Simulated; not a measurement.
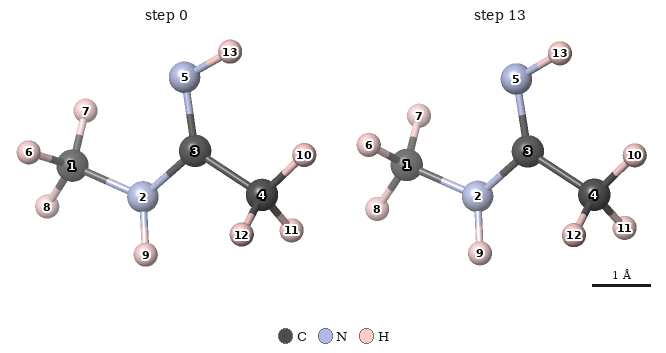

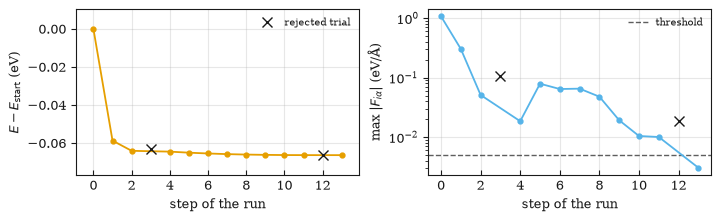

First and last geometry of a relaxation of C$_{3}$H$_{8}$N$_{2}$, with the history of the run. The picture is a ball-and-stick view, seen at a tilt.

The start comes from PBE-D4/def2-SVP.

These are results of RKS PBE0-D4/def2-TZVP, not measurements.

Input file:
```yaml
crystal:
  periodic: [false, false, false]
  atoms:
    - {symbol: C, position_ang: [-1.614958, 1.004729, 0.552337]}
    - {symbol: N, position_ang: [-0.821777, -0.107876, 0.079675]}
    - {symbol: C, position_ang: [0.533093, 0.021889, -0.144625]}
    - {symbol: C, position_ang: [1.220782, -1.280571, -0.517151]}
    - {symbol: N, position_ang: [1.088639, 1.186229, -0.045047]}
    - {symbol: H, position_ang: [-1.450289, 1.232903, 1.631975]}
    - {symbol: H, position_ang: [-1.328372, 1.914375, -0.009741]}
    - {symbol: H, position_ang: [-2.690967, 0.796262, 0.391485]}
    - {symbol: H, position_ang: [-1.188954, -1.049640, 0.206922]}
    - {symbol: H, position_ang: [2.283924, -1.104973, -0.763673]}
    - {symbol: H, position_ang: [0.729052, -1.755394, -1.391827]}
    - {symbol: H, position_ang: [1.176301, -2.006848, 0.322333]}
    - {symbol: H, position_ang: [2.083826, 1.114014, -0.297863]}
basis:
  gaussian: {orbitals: def2-TZVP}
hamiltonian: {xc: pbe0, dispersion: d4}
relax: {f_tol: 0.005, max_steps: 150}
```

Launched with:
```bash
dft run in.yaml --threads 4 --pin off --events-out ev --progress --plain --max-ram 10444MiB
```

What do the curves and the structures tell?

It converged. Over 11 accepted moves (13 points after the start) the energy falls by 0.066 eV. Largest force component: 1.1 eV/Å at the start, 0.0031 eV/Å at the end. The line search rejected the trial steps at points 3, 12 of the run, counted from 0. The atom that moves furthest after the best rigid fit is H6 (0.18 Å). By element the largest moves are H 0.18 Å, N 0.05 Å, C 0.02 Å. Some distances before and after: C1–H6 1.116 → 1.096 Å, C3–N5 1.294 → 1.277 Å, C1–H7 1.107 → 1.091 Å, N2–C3 1.379 → 1.363 Å. Cost: 35 s on 4 threads of Arm Neoverse V2, with other jobs on the host.

| step | E − E(0), eV | largest force component, eV/Å | note |
| --- | --- | --- | --- |
| 0 | 0.0000 | 1.0784 |  |
| 1 | -0.0586 | 0.3049 |  |
| 2 | -0.0640 | 0.0512 |  |
| 3 | -0.0633 | 0.1074 | rejected |
| 4 | -0.0644 | 0.0185 |  |
| 5 | -0.0650 | 0.0793 |  |
| 6 | -0.0654 | 0.0645 |  |
| 7 | -0.0657 | 0.0654 |  |
| 8 | -0.0660 | 0.0479 |  |
| 9 | -0.0661 | 0.0192 |  |
| 10 | -0.0662 | 0.0105 |  |
| 11 | -0.0663 | 0.0101 |  |
| 12 | -0.0663 | 0.0189 | rejected |
| 13 | -0.0663 | 0.0031 |  |
